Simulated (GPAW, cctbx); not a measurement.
## How far are the atoms of Zr4CN3 from free atoms?

Question: by how much does bonding change the structure factors of Zr4CN3?

The cell is our own: ordered rocksalt alloy in the eight-atom cube, 1 of 4 N sites given to C. All numbers below are calculated.

## Step 1: Find the equilibrium geometry

The density hangs on the geometry, so cell and atoms are relaxed first, with the symmetry held. The cutoff is set higher than for the density because stress converges slowly with plane waves.

Settings: GPAW 26.7.0, PBE, 900 eV, 5×5×5 k-points, Fermi–Dirac width 0.1 eV, BFGS to 0.02 eV/Å.

```text
cell
1.0
     4.627500000    0.000000000    0.000000000
     0.000000000    4.627500000    0.000000000
     0.000000000    0.000000000    4.627500000
C Zr N
1 4 3
Direct
0.000000000 0.000000000 0.000000000
0.500000000 0.000000000 0.000000000
0.500000000 0.500000000 0.500000000
0.000000000 0.000000000 0.500000000
0.000000000 0.500000000 0.000000000
0.000000000 0.500000000 0.500000000
0.500000000 0.000000000 0.500000000
0.500000000 0.500000000 0.000000000
```

```console
$ OMP_NUM_THREADS=1 mpirun -n 4 gpaw python run.py > gpaw.log
```

```text
BFGS:    0      -76.946488        0.175856
BFGS:    1      -76.947678        0.158391
BFGS:    2      -76.951949        0.000037
cell  4.6129 4.6129 4.6129  90.00 90.00 90.00
volume 98.157 A^3, largest force 0.000 eV/A, largest stress 0.00 GPa
```

After 2 steps the volume has changed by -0.9 % and the energy by -0.005 eV; the largest stress left is 0.00 GPa. It took 47 s on 4 cores of AMD EPYC 7B13 (Zen 3) (shared host), peak memory 1 GiB.

Relaxed structure: Pm-3m (no. 221), a = 4.6129 Å, b = 4.6129 Å, c = 4.6129 Å, α = 90.00°, β = 90.00°, γ = 90.00°.

| atom | mult. | x | y | z |
| --- | --- | --- | --- | --- |
| Zr1 | 3 | 1/2 | 0 | 0 |
| Zr2 | 1 | 1/2 | 1/2 | 1/2 |
| N1 | 3 | 0 | 1/2 | 1/2 |
| C1 | 1 | 0 | 0 | 0 |

## Step 2: The all-electron density

X-rays see the whole electron density, so the PAW density is rebuilt with its core regions. Subtracting spherical free atoms from the same code cancels the cores and leaves the deformation density Δρ, the part due to bonding.

Settings: PBE, 600 eV, 7×7×7 k-points, Fermi–Dirac width 0.1 eV; primitive cell of 8 atoms.

```console
$ OMP_NUM_THREADS=1 mpirun -n 4 gpaw python run.py > gpaw.log
```

```text
|iter:   1|       0s |  -84.038959 | +0.53 |       |
|iter:   2|       1s |  -81.624157 | -0.64 | -0.86 |
|iter:   3|       2s |  -76.267009 | +0.08 | -0.93 |
...
|iter:  15|      16s |  -76.308745c| -6.70 | -6.19c|
|iter:  16|      17s |  -76.308745c| -7.10 | -6.05c|
|iter:  17|      18s |  -76.308745c| -7.42c| -6.47c|
```

```text
grid (54, 54, 54)  electrons 187.000  moved by bonding 2.049 e
deformation density beyond 0.5 A of the nuclei: max 0.124, min -0.067 e/A^3
atom        x       y       z   Voronoi charge  moment
Zr1    0.5000  0.0000  0.0000      0.439       0.00
Zr2    0.5000  0.5000  0.5000      0.452       0.00
Zr3    0.0000  0.0000  0.5000      0.438       0.00
Zr4    0.0000  0.5000  0.0000      0.439       0.00
N 5    0.0000  0.5000  0.5000     -0.403       0.00
N 6    0.5000  0.0000  0.5000     -0.403       0.00
N 7    0.5000  0.5000  0.0000     -0.403       0.00
C 8    0.0000  0.0000  0.0000     -0.558       0.00
mean inner potential of superposed free atoms 27.348 V
total magnetic moment 0.000 muB
```

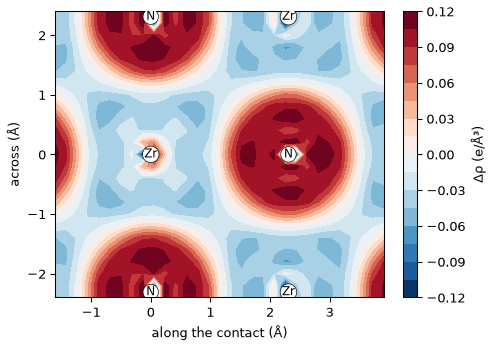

Deformation density in a plane through the shortest contact of the Zr atom at the origin; red gains electrons, blue loses them.

C gains most (-0.56 e) and Zr loses most (+0.44 e), in averages over each element's sites, which isn't the order of electronegativity: valence and coordination count too, and Voronoi cells cut space at the midplane whatever the atoms' sizes. Such charges fall far short of formal ones, since overlapping free atoms already put density on their neighbours. Along the shortest contact from the Zr atom at the map's origin, Zr–N at 2.31 Å, Δρ is +0.01 e/Å³ at the midpoint and highest, +0.11, 1.70 Å from Zr (points within 0.5 Å of a nucleus left out): little sits at the middle, as in a polar contact, whose build-up shifts to the more electronegative atom. At the midpoints of other shortest contacts it is +0.04 (Zr–C, 2.31 Å), -0.03 (Zr–Zr, 3.26 Å) and -0.02 (N–C, 3.26 Å) e/Å³. Point values carry grid noise of about 0.01 e/Å³. The run needed 17 iterations, 30 s.

## Step 3: From the density to structure factors

The Fourier components of Δρ, added to those of the free atoms, give the static X-ray structure factors; the Mott–Bethe relation turns them into the Fourier components V of the potential that fast electrons feel.

```text
static structure factors of the conventional cell: F in electrons, V (Mott-Bethe) in volts
   h  k  l      d  |F| table  |F| free   |F| DFT   change   |V| free  |V| DFT  change %
   0  1  0  4.6129     1.079     1.065     0.940   -0.124     0.064    0.059     -8.1
   0  1  1  3.2618     1.073     1.050     0.978   -0.072     0.025    0.011    -56.5
   1  1  1  2.6633   109.713   109.720   108.285   -1.435     7.711    8.186      6.2
   0  2  0  2.3064   138.694   138.528   139.316    0.788    12.041   11.845     -1.6
   0  2  1  2.0630     0.894     0.879     0.930    0.051     0.024    0.014    -41.9
   1  2  1  1.8832     0.826     0.815     0.888    0.073     0.031    0.019    -39.5
   0  2  2  1.6309   119.288   119.336   119.398    0.062     8.404    8.396     -0.1
   1  2  2  1.5376     0.648     0.643     0.681    0.038     0.039    0.035    -10.7
   0  3  0  1.5376     0.648     0.643     0.665    0.022     0.039    0.037     -6.1
   0  3  1  1.4587     0.598     0.594     0.616    0.022     0.040    0.038     -5.4
   1  3  1  1.3908    89.458    89.587    89.878    0.291     3.921    3.895     -0.7
   2  2  2  1.3316   107.178   107.367   107.232   -0.134     6.594    6.605      0.2
   0  3  2  1.2794     0.471     0.469     0.449   -0.020     0.041    0.042      3.8
   1  3  2  1.2328     0.435     0.435     0.425   -0.010     0.040    0.041      1.7
```

The largest X-ray change is -1.44 e on 111, 1.3 % of |F|. For electrons V goes as (Z − F)/g², so a change of F counts against Z − F, which is small at low angle and wherever the atoms' terms cancel: |V| of 111 moves by +6.2 % (7.71 to 8.19 V) against -1.3 % in |F|. The last three rows change by 0.13 e or less, against 1.44 e at the top: the effect is concentrated at low angle. The tabulated Hartree–Fock atoms differ from the free DFT atoms by up to 0.19 e, so the choice of reference atom matters too.

## Step 4: Answer

Bonding moves 2.05 e in the primitive cell of Zr4CN3 and changes the structure factors of the conventional cell in the table above by at most 1.44 e (111, 1.3 %). The shortest bond, Zr–N, has Δρ = +0.01 e/Å³ at its midpoint, low for a shared bond; with the charge transfer this is a polar contact. Limits: static density, frozen cores, no spin–orbit coupling.

[Outputs are excerpts: Python notices, other lines and further rows are left out; steps that failed or that the build refused (PBEsol, TPSS) are not shown.]

[Logs are printed without paths, hosts, clocks, repeated set-up lines and the standing remarks that a program may print on its own settings, such as how far it seeks lower states.]
